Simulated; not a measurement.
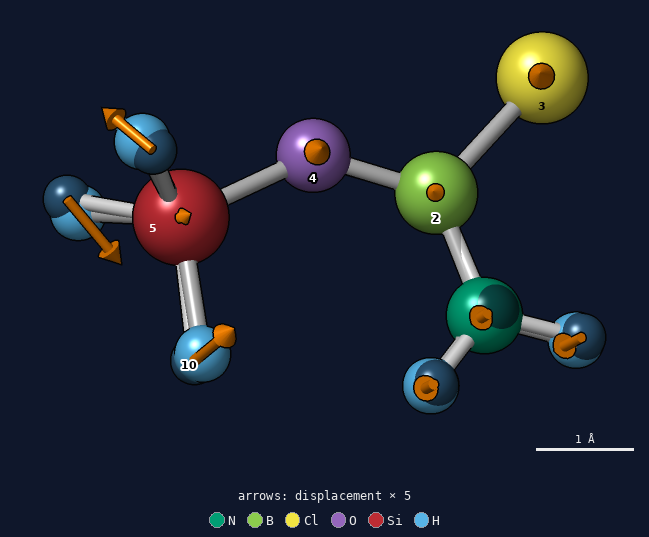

This is a relaxation of BSiNH$_{5}$OCl. The starting structure is drawn faded, the final one solid; orange arrows show the displacements, magnified 5 times. The two geometries are superimposed by the best rigid fit.

The picture is a ball-and-stick view, seen at a tilt.

The start comes from PBE-D4/def2-SVP.

Computed with RKS PBE0-D4/def2-TZVP. Settings: force threshold 0.005 eV/Å; at most 150 steps.

### Which element moves most?

Hydrogen: up to 0.19 Å, against 0.11 Å for oxygen.

### Describe the change and its energy.

After 17 geometry steps the energy has fallen by 1.20 kcal/mol. The largest force component goes from 0.47 to 0.0026 eV/Å. The forces were under the threshold at step 12 (counted from 0), but the run went on from there. The atom that moves furthest after the best rigid fit is an H atom (0.19 Å). Largest moves by element: H 0.19 Å, O 0.11 Å, Cl 0.09 Å, N 0.08 Å, B 0.04 Å, Si 0.04 Å. Near-neighbour distances that change, for instance: O–Si 1.678 → 1.641 Å, H–Si 1.510 → 1.490 Å, H–N 1.020 → 1.005 Å, B–O 1.371 → 1.357 Å.

Timing: a run of the PBE0-D4/def2-TZVP relaxation behind this (10 atoms in its input) took 61 s of wall time on 4 threads of Arm Neoverse V1. Command: `dft run in.yaml --threads 4 --pin off --events-out ev --progress --plain --max-ram 10444MiB`. The host was shared, so the time is rough. The program was a development build.
